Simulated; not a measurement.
# Stack of 1T-GeTe2 under 1T-VSeTe, upper layer turned by 180° in a perpendicular field, part 4 of 5

What dipole does a perpendicular field induce in the stack of 1T-GeTe2 under 1T-VSeTe, upper layer turned by 180°? A positive field points along +c.

Plane-wave DFT, PBE+U-D4, built-in PAW.

So far. Step 8 (Atoms held, field 0.3 V/Å): The dipole is 0.165 e·Å, 0.243 e·Å from its value without field. Step 9 (Response, atoms held): The induced dipole is that of a conductor 12.49 Å thick.

## Step 10: Relaxing in the field, field 0.1 V/Å

 

This step: plane-wave DFT, PBE+U-D4, built-in PAW.

Now the atoms may follow the field. A weak field makes forces of meV/Å to tens of meV/Å, so the force tolerance is set well below the usual one.

Input file input.yaml:

```yaml
crystal:
  lattice:
    - [3.6791500018, 0.0, 0.0]
    - [-1.8395750009, 3.1862373659, 0.0]
    - [0.0, 0.0, 28.0805941031]
  atoms:
    - { symbol: Te, position: [0.6666666667, 0.3333333333, 0.3205060394], spin: 0.01 }
    - { symbol: Ge, position: [0.0, 0.0, 0.3857235193] }
    - { symbol: Te, position: [0.3333333333, 0.6666666667, 0.4507761167] }
    - { symbol: Te, position: [0.6666666667, 0.3333333333, 0.563420695], spin: -0.16 }
    - { symbol: V, position: [0.3333333333, 0.6666666667, 0.6315822455], spin: 1.88 }
    - { symbol: Se, position: [0.0, 0.0, 0.6794939606], spin: -0.17 }
magnetization:
  spin_polarized: true
kpoints:
  mp_grid: { grid: [12, 12, 1] }
hamiltonian:
  xc: pbe
  dispersion: d4
  hubbard: { sites: [{ species: V, l: d, u_eff: 3.0 }] }
scf:
  occupations: { method: fermi_dirac, width: 0.02585 }
  convergence: { dr2_threshold: 1.0e-10 }
efield:
  axis: 3
  dipole_correction: true
  ramp_position: 0.9608
  ramp_width: 0.0719
  amplitude: 0.1
relax:
  f_tol: 0.001
  max_steps: 60
output:
  write_potential: true
  write_density: true
  volumetric_format: npy
```

On the command line:

```console
> dft run input.yaml --threads 4 --pin off --max-ram 12288MiB --backend cpu --events-out ev --progress --plain --runs-dir out
```

Numbers of over 12 decimals in the logs are rounded to 6 here.

The log of the run:

```text
[...]
Crystal: 6 atoms, lattice volume = 329.179 Å³
Basis set: ecut = 420 eV, 6417 PW (Γ), exchange–correlation on 50×50×384 points (8 copies of the dense FFT grid, shifted against one another)
Bands: 56, of which v1, the nominal top of the filled ones, is band 46 counted from 1 (45 counted from 0)
Symmetry: 6 space group operations
k-points: 19 of 144 (time reversal used)
[...]
Starting moments: Σ|m| = 2.22 μB on 4 of 6 sites
[...]
SCF iter   1: F=—  HF=-33617.419025 eV  |F-HF|=—  |Δ(HF+E_count)|=         —  Δρ=3.04e-2 (↑3.04e-2 ↓1.00e-2)  dr2=4.20e1  dr2_m=8.89e-1  M=2.480 μB ∫|m|=3.315 μB  β_m=0.30  ethr=3.10e-3  p=0.081 e·Å  D=4.47e-2 V/Å  ΔV_dip=-1.25 eV  dr2_dipole=1.82e1  V_vac-E_F(+/−)=6.45/5.17 eV  ⟨swp⟩=9.7  Hψ=9196  notcnv=0
[...]
SCF iter  69: F=-33617.132093 eV  HF=-33617.132093 eV  |F-HF|=7.28e-11  |Δ(HF+E_count)|=   1.04e-9  Δρ=3.29e-8 (↑3.29e-8 ↓2.46e-8)  dr2=9.02e-12  dr2_m=1.04e-12  M=1.711 μB ∫|m|=2.705 μB  ethr=1.00e-12  p=0.003 e·Å  D=1.61e-3 V/Å  ΔV_dip=-0.05 eV  dr2_dipole=5.20e-13  V_vac-E_F(+/−)=6.51/4.01 eV  ⟨swp⟩=6.3  Hψ=9577  notcnv=0
SCF 1 converged in 69 iterations: F = -33617.132093 eV  dr2 = 9.02e-12
[...]
relax step   1: F+E_penalty+E_count = -33617.13209271 eV  Δ(F+E_penalty+E_count) = +0.000e0 eV  max|allowed force component| = 1.973e-2 eV/Å  Δτ_max = 0.0000 Å  (69 SCF iters, accepted)
[...]
SCF iter  15: F=-33617.132142 eV  HF=-33617.132142 eV  |F-HF|=7.28e-12  |Δ(HF+E_count)|=  1.24e-10  Δρ=8.00e-8 (↑8.00e-8 ↓5.25e-8)  dr2=5.08e-11  dr2_m=3.96e-12  M=1.714 μB ∫|m|=2.707 μB  ethr=1.00e-12  p=0.003 e·Å  D=1.68e-3 V/Å  ΔV_dip=-0.05 eV  dr2_dipole=1.05e-11  V_vac-E_F(+/−)=6.51/4.02 eV  ⟨swp⟩=6.0  Hψ=9674  notcnv=0
SCF 2 converged in 15 iterations: F = -33617.132142 eV  dr2 = 5.08e-11
relax step   2: F+E_penalty+E_count = -33617.13214197 eV  Δ(F+E_penalty+E_count) = -4.926e-5 eV  max|allowed force component| = 7.596e-3 eV/Å  Δτ_max = 0.0058 Å  (15 SCF iters, accepted)
SCF iter   1: F=—  HF=-33617.131990 eV  |F-HF|=—  |Δ(HF+E_count)|=         —  Δρ=2.20e-4 (↑2.20e-4 ↓1.09e-4)  dr2=8.66e-5  dr2_m=4.96e-5  M=1.713 μB ∫|m|=2.706 μB  β_m=1.00  ethr=1.71e-6  p=0.003 e·Å  D=1.68e-3 V/Å  ΔV_dip=-0.05 eV  dr2_dipole=2.42e-6  V_vac-E_F(+/−)=6.51/4.02 eV  ⟨swp⟩=6.2  Hψ=4746  notcnv=0  defer=88
[...]
SCF iter  16: F=-33617.132151 eV  HF=-33617.132151 eV  |F-HF|=5.82e-11  |Δ(HF+E_count)|=  8.73e-11  Δρ=5.72e-8 (↑5.72e-8 ↓4.01e-8)  dr2=2.00e-11  dr2_m=1.39e-12  M=1.712 μB ∫|m|=2.705 μB  ethr=1.00e-12  p=0.003 e·Å  D=1.71e-3 V/Å  ΔV_dip=-0.05 eV  dr2_dipole=5.50e-15  V_vac-E_F(+/−)=6.51/4.02 eV  ⟨swp⟩=6.1  Hψ=8438  notcnv=0
SCF 3 converged in 16 iterations: F = -33617.132151 eV  dr2 = 2.00e-11
relax step   3: F+E_penalty+E_count = -33617.13215080 eV  Δ(F+E_penalty+E_count) = -8.830e-6 eV  max|allowed force component| = 3.069e-3 eV/Å  Δτ_max = 0.0044 Å  (16 SCF iters, accepted)
SCF iter   1: F=—  HF=-33617.132068 eV  |F-HF|=—  |Δ(HF+E_count)|=         —  Δρ=6.45e-5 (↑6.45e-5 ↓3.31e-5)  dr2=6.37e-6  dr2_m=4.20e-6  M=1.712 μB ∫|m|=2.706 μB  β_m=1.00  ethr=9.38e-8  p=0.003 e·Å  D=1.71e-3 V/Å  ΔV_dip=-0.05 eV  dr2_dipole=4.12e-9  V_vac-E_F(+/−)=6.51/4.02 eV  ⟨swp⟩=4.5  Hψ=4602  notcnv=0  defer=100
[...]
SCF iter  12: F=-33617.132155 eV  HF=-33617.132155 eV  |F-HF|=1.46e-11  |Δ(HF+E_count)|=  2.11e-10  Δρ=6.38e-8 (↑6.38e-8 ↓4.31e-8)  dr2=1.74e-11  dr2_m=3.08e-12  M=1.712 μB ∫|m|=2.706 μB  ethr=1.00e-12  p=0.003 e·Å  D=1.72e-3 V/Å  ΔV_dip=-0.05 eV  dr2_dipole=1.57e-12  V_vac-E_F(+/−)=6.51/4.02 eV  ⟨swp⟩=6.0  Hψ=8634  notcnv=0
SCF 4 converged in 12 iterations: F = -33617.132155 eV  dr2 = 1.74e-11
relax step   4: F+E_penalty+E_count = -33617.13215470 eV  Δ(F+E_penalty+E_count) = -3.902e-6 eV  max|allowed force component| = 3.102e-4 eV/Å  Δτ_max = 0.0015 Å  (12 SCF iters, accepted)
[...]
the band table was solved once a step of the walk had ended and its energy, with any forces and stress, was formed, with the checks that follow a solve (8913 applications of the Hamiltonian). They found nothing against the state; the energy, forces and stress were not computed again (output.eigenvalues in the input reference)
[...]
SCF converged after 12 iterations
Stability not checked: this state was not tested for a lower state beside it, because the mixer in use, unlike msr1, does not test its closes by its own steps (another_mixer; see scf.mixing.algorithm and scf.lower_state_search)
Magnetization: 1.7125 μB (46.3562 up, 44.6438 down)
Absolute magnetization: 2.6954 μB (∫|ρ↑−ρ↓|, with the PAW one-centre terms)
[...]
Per-site moments (μB) at R_I (Å): [(0.00281554, 1.156835), (0.00238271, 1.154674), (0.00123475, 1.154674), (-0.161536, 1.180584), (1.880706, 1.036830), (-0.167728, 1.036830)]
Free energy (F): -33617.132155 eV
[...]
Internal energy: -33617.123363 eV  (E = F + TS)
E sigma→0 (E₀):  -33617.127759 eV
Entropy (-TS):   -0.008792 eV (-1.465 meV/atom)
Fermi energy:    1.698046 eV
Dipole field:    D = 0.001716 V/Å  (p = 0.003122 e·Å, saw-weighted, corrected)
Work function:   not extracted (applied field tilts the vacuum); planar V_es + V_field profile in the machine report
[...]
--- Forces (eV/Å), atoms counted from 1 ---
  atom   1  Te     0.00000000     0.00000000     0.00031029
  atom   2  Ge    -0.00000000     0.00000000    -0.00021097
  atom   3  Te    -0.00000000    -0.00000000     0.00015725
  atom   4  Te     0.00000000     0.00000000     0.00003378
  atom   5  V     -0.00000000     0.00000000    -0.00008738
  atom   6  Se    -0.00000000    -0.00000000    -0.00020218
  max |Σ_I F_I| component: 7.88e-7 eV/Å
--- Band table (eV; the first three rows and the last of 38) ---
  k-point 0 ↑: bands = [... 42 lower, 1.9409, 2.5244, 2.5244, 3.0756, 3.0756, 3.0767, 3.0874, 4.9662, ... 6 higher]
  k-point 1 ↑: bands = [... 42 lower, 1.6144, 1.9418, 2.3852, 2.5312, 3.0143, 3.2613, 3.4876, 4.5658, ... 6 higher]
  k-point 2 ↑: bands = [... 42 lower, 1.0354, 1.2551, 1.5724, 2.3324, 2.8153, 3.0233, 3.3267, 4.0376, ... 6 higher]
  k-point 18 ↓: bands = [... 42 lower, 0.0857, 0.3264, 0.4940, 1.2283, 4.3117, 4.4752, 4.7072, 4.9246, ... 6 higher]
Occupation matrices written to <dir>
[...]
--- Relaxed structure (4 steps of the walk, 4 accepted, 0 SCFs on fresh bases) ---
  F+E_penalty+E_count = -33617.13215470 eV   max|allowed force component| = 3.102e-4 eV/Å
  atoms:
    - { symbol: Te, position: [0.666667, 0.333333, 0.320574] }
    - { symbol: Ge, position: [0, 0, 0.385782] }
    - { symbol: Te, position: [0.333333, 0.666667, 0.450705] }
    - { symbol: Te, position: [0.666667, 0.333333, 0.563324] }
    - { symbol: V, position: [0.333333, 0.666667, 0.631631] }
    - { symbol: Se, position: [0, 0, 0.679486] }
[...]
SCF iter   1: F=—  HF=-33617.294515 eV  |F-HF|=—  |Δ(HF+E_count)|=         —  Δρ=2.77e-2 (↑2.77e-2 ↓1.11e-2)  dr2=4.25e1  dr2_m=6.78e-1  M=2.490 μB ∫|m|=3.251 μB  β_m=0.30  ethr=3.10e-3  p=0.081 e·Å  D=4.47e-2 V/Å  ΔV_dip=-1.25 eV  dr2_dipole=1.84e1  V_vac-E_F(+/−)=6.46/5.17 eV  ⟨swp⟩=9.7  Hψ=9204  notcnv=0
[...]
SCF iter  96: F=-33617.132155 eV  HF=-33617.132155 eV  |F-HF|=1.24e-10  |Δ(HF+E_count)|=  1.09e-10  Δρ=2.11e-8 (↑2.11e-8 ↓8.31e-9)  dr2=7.18e-12  dr2_m=2.45e-13  M=1.712 μB ∫|m|=2.706 μB  ethr=1.00e-12  p=0.003 e·Å  D=1.72e-3 V/Å  ΔV_dip=-0.05 eV  dr2_dipole=6.67e-13  V_vac-E_F(+/−)=6.51/4.02 eV  ⟨swp⟩=1.8  Hψ=4579  notcnv=0
SCF 1 converged in 96 iterations: F = -33617.132155 eV  dr2 = 7.18e-12
Symmetry: 2 space group operations
k-points: 43 of 144 (time reversal used)
[...]
SCF iter   4: F=—  HF=-33617.132155 eV  |F-HF|=—  |Δ(HF+E_count)|=   1.51e-3  Δρ=3.23e-5 (↑3.23e-5 ↓1.14e-5)  dr2=7.44e-5  dr2_m=4.84e-7  M=1.713 μB ∫|m|=2.706 μB  ethr=1.10e-6  p=0.003 e·Å  D=1.68e-3 V/Å  ΔV_dip=-0.05 eV  dr2_dipole=2.01e-5  V_vac-E_F(+/−)=6.51/4.01 eV  ⟨swp⟩=1.0  Hψ=11132  notcnv=0
[...]
SCF converged after 12 iterations
[...]
Magnetization: 1.7125 μB (46.3562 up, 44.6438 down)
Absolute magnetization: 2.6954 μB (∫|ρ↑−ρ↓|, with the PAW one-centre terms)
[...]
Per-site moments (μB) at R_I (Å): [(0.00281554, 1.156835), (0.00238271, 1.154674), (0.00123475, 1.154674), (-0.161536, 1.180584), (1.880706, 1.036830), (-0.167728, 1.036830)]
Free energy (F): -33617.132155 eV
[...]
Internal energy: -33617.123363 eV  (E = F + TS)
E sigma→0 (E₀):  -33617.127759 eV
Entropy (-TS):   -0.008792 eV (-1.465 meV/atom)
Fermi energy:    1.698046 eV
Dipole field:    D = 0.001716 V/Å  (p = 0.003122 e·Å, saw-weighted, corrected)
Work function:   not extracted (applied field tilts the vacuum); planar V_es + V_field profile in the machine report
[...]
--- Forces (eV/Å), atoms counted from 1 ---
  atom   1  Te     0.00000000     0.00000000     0.00031029
  atom   2  Ge    -0.00000000     0.00000000    -0.00021097
  atom   3  Te    -0.00000000    -0.00000000     0.00015725
  atom   4  Te     0.00000000     0.00000000     0.00003378
  atom   5  V     -0.00000000     0.00000000    -0.00008738
  atom   6  Se    -0.00000000    -0.00000000    -0.00020218
  max |Σ_I F_I| component: 7.88e-7 eV/Å
--- Band table (eV; the first three rows and the last of 38) ---
  k-point 0 ↑: bands = [... 42 lower, 1.9409, 2.5244, 2.5244, 3.0756, 3.0756, 3.0767, 3.0874, 4.9662, ... 6 higher]
  k-point 1 ↑: bands = [... 42 lower, 1.6144, 1.9418, 2.3852, 2.5312, 3.0143, 3.2613, 3.4876, 4.5658, ... 6 higher]
  k-point 2 ↑: bands = [... 42 lower, 1.0354, 1.2551, 1.5724, 2.3324, 2.8153, 3.0233, 3.3267, 4.0376, ... 6 higher]
  k-point 18 ↓: bands = [... 42 lower, 0.0857, 0.3264, 0.4940, 1.2283, 4.3117, 4.4752, 4.7072, 4.9246, ... 6 higher]
--- Relaxed structure (4 steps of the walk, 4 accepted, 0 SCFs on fresh bases) ---
  F+E_penalty+E_count = -33617.13215470 eV   max|allowed force component| = 3.102e-4 eV/Å
  atoms:
    - { symbol: Te, position: [0.666667, 0.333333, 0.320574] }
    - { symbol: Ge, position: [0, 0, 0.385782] }
    - { symbol: Te, position: [0.333333, 0.666667, 0.450705] }
    - { symbol: Te, position: [0.666667, 0.333333, 0.563324] }
    - { symbol: V, position: [0.333333, 0.666667, 0.631631] }
    - { symbol: Se, position: [0, 0, 0.679486] }
```

Elapsed: 15 min, on 4 threads of Arm Neoverse V1, shared host; peak memory 3.5 GiB; 61 min of CPU time.

No atom moved by 0.005 Å in the relaxation.

Numbers from this step:

* energy at zero smearing: -33617.1278 eV
* total moment: 1.712 μB
* site moments: 0.002816, 0.002383, 0.001235, -0.1615, 1.881, -0.1677 μB
* dipole along the normal: 0.003122 e·Å

The relaxation took 5 steps and lowered the energy by 6.2e-5 eV; the largest force on the free atoms ends at 3.1e-4 eV/Å.

The dipole is 0.00312 e·Å, 0.0811 e·Å from its value without field.

## Step 11: Relaxing in the field, field -0.1 V/Å

f

The opposite sign, again from the field-free geometry; the difference of the two cancels what relaxes without a field.

input.yaml: that of step 10 with these lines changed.

```diff
@@ -28,3 +28,3 @@
   ramp_width: 0.0719
-  amplitude: 0.1
+  amplitude: -0.1
 relax:
```

The log of the run:

```text
[...]
Crystal: 6 atoms, lattice volume = 329.179 Å³
Basis set: ecut = 420 eV, 6417 PW (Γ), exchange–correlation on 50×50×384 points (8 copies of the dense FFT grid, shifted against one another)
Bands: 56, of which v1, the nominal top of the filled ones, is band 46 counted from 1 (45 counted from 0)
Symmetry: 6 space group operations
[...]
F+E_penalty+E_count = -33617.14771154 eV   max|allowed force component| = 4.436e-4 eV/Å
  atoms:
    - { symbol: Te, position: [0.666667, 0.333333, 0.320556] }
    - { symbol: Ge, position: [0, 0, 0.385688] }
    - { symbol: Te, position: [0.333333, 0.666667, 0.450692] }
    - { symbol: Te, position: [0.666667, 0.333333, 0.563375] }
    - { symbol: V, position: [0.333333, 0.666667, 0.631639] }
    - { symbol: Se, position: [0, 0, 0.679553] }
[key lines of the parts left out:]
SCF converged after 11 iterations
Magnetization: 1.7203 μB (46.3601 up, 44.6399 down)
Free energy (F): -33617.147712 eV
Fermi energy:    1.708961 eV
Dipole field:    D = -0.087228 V/Å  (p = -0.158681 e·Å, saw-weighted, corrected)
```

It took 12 min on 4 threads; peak memory 3.5 GiB.

Hardly anything moved in the relaxation; the energy changed by under 0.2 meV an atom.

This step gave:

```yaml
energy_at_zero_smearing: -33617.1433 eV
total_moment: 1.720 μB
site_moments: 0.002412, 0.002364, 7.46e-4, -0.1594, 1.883, -0.1653 μB
dipole_along_the_normal: -0.1587 e·Å
```

The relaxation took 5 steps and lowered the energy by 3.7e-5 eV; the largest force on the free atoms ends at 4.4e-4 eV/Å.

The dipole is -0.159 e·Å, -0.0807 e·Å from its value without field.

## Step 12: Response, atoms relaxed

a

This step: plane-wave DFT, PBE+U-D4, built-in PAW; response to a field along the normal, atoms relaxed.

The same analysis on the two relaxed runs holds the ionic part too; their mesh is coarser, so small differences from the held value can come from that.

Dipole of the cell against applied field:

```csv
applied field (V/Å),dipole of the cell (e·Å)
-0.1000,-0.159
0.1000,0.00312
```

Total moment against applied field:

```csv
applied field (V/Å),total moment (μB)
-0.1000,1.72
0.1000,1.71
```

Local field over the applied field, running mean. From the potentials at -0.1 and 0.1 V/Å; running mean over 2.5 Å. The local field over applied field by z:

```csv
z (Å),local field over applied field
6,0.942
8,0.384
10,-0.0410
12,-0.00880
14,-0.00503
16,0.0493
18,0.0125
20,0.452
22,0.959
```

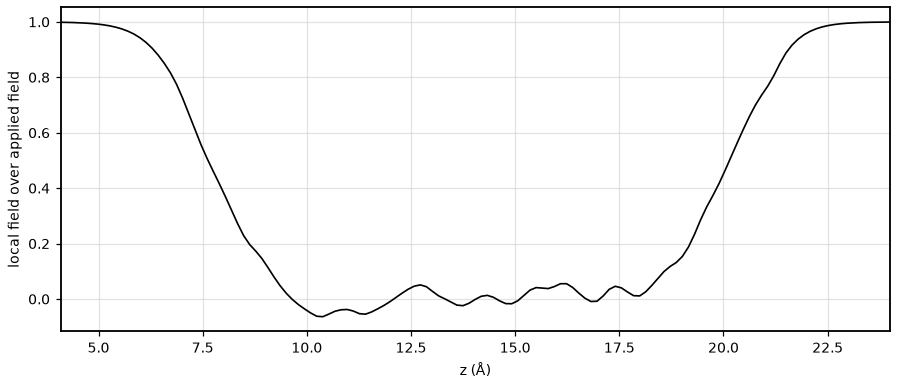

Local field over applied field against z.

The induced electron density oscillates, so the rows of the table below give means over windows of 1 Å about each position, cut where the curve ends. Its maxima inside the range that stand out by 2 % of the span (Å: e/Å³ per V/Å): 7.8: 0.00307, 9.4: 0.00444, 11.1: 0.0455, 13.0: 0.00386, 15.5: 0.0143, 18.9: 0.0308. Its minima: 8.6: -0.00435, 10.7: -0.0473, 12.3: -0.00255, 13.9: 5.8e-4, 16.2: -0.0144, 19.3: -0.0334.

Electrons, planar mean, per unit field. Induced electron density against z; means over each step:

```csv
z (Å),induced electron density (e/Å³ per V/Å)
5,4.5e-5
6,3.3e-4
7,0.00171
8,0.00152
9,4.3e-5
10,-0.00744
11,0.00646
12,5.8e-4
13,0.00196
14,7.9e-4
15,0.00588
16,-0.00425
17,-0.00112
18,0.00252
19,0.00137
20,-0.00848
21,-0.00168
22,-2.2e-4
23,-2.2e-5
```

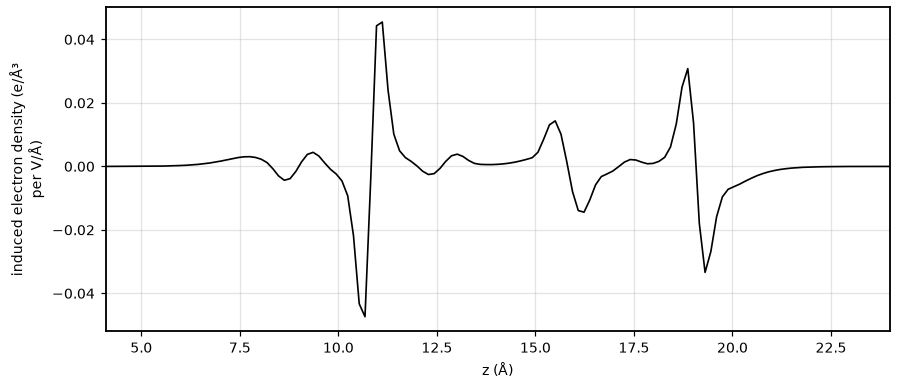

Induced electron density against z.

The induced dipole is that of a conductor 12.49 Å thick.

[end of part 4 of 5]

[Logs are printed without paths, hosts, clocks, repeated set-up lines and the standing remarks that a program may print on its own settings, such as how far it seeks lower states.]

[Hosts, paths, dates, database ids (printed as entryN), source tags and the programs' standing remarks are cut or masked in the printed files.]

[Maps of the electrostatic potential energy from the program leave out the sawtooth potential of an applied field or a dipole correction, so their vacuum need not be flat; planar profiles and work functions include it.]
